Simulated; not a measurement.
# ZrTiN₂: crystal structure

ZrTiN₂ in the tetragonal space group P4/mmm; a = 3.097 Å and c = 4.368 Å. The picture shows the structure after relaxing cell and atoms with LDA.

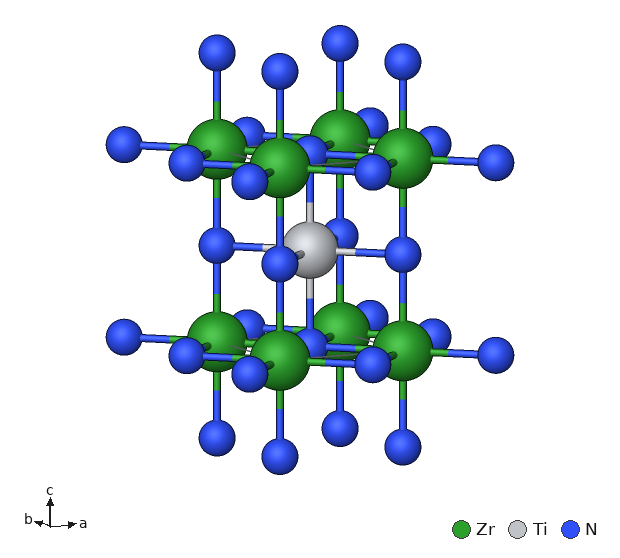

Atoms beyond the cell are drawn where they complete the neighbours of those inside.

## Questions

1. How many N atoms surround each Zr, and how are they arranged?
2. How many N atoms surround each Ti, and how are they arranged?

## Answers

1. Six N, at the corners of an octahedron, 2.18–2.19 Å away.
2. Six N, at the corners of an octahedron, 2.18–2.19 Å away.

The structure was constructed for the calculation and doesn't come from an experiment.

Measured cost: 52 s on 4 threads of Arm Neoverse V1, shared host (cell relaxation, LDA, ZrTiN2, 8 atoms, k-mesh 10×10×10, cutoff 420 eV).
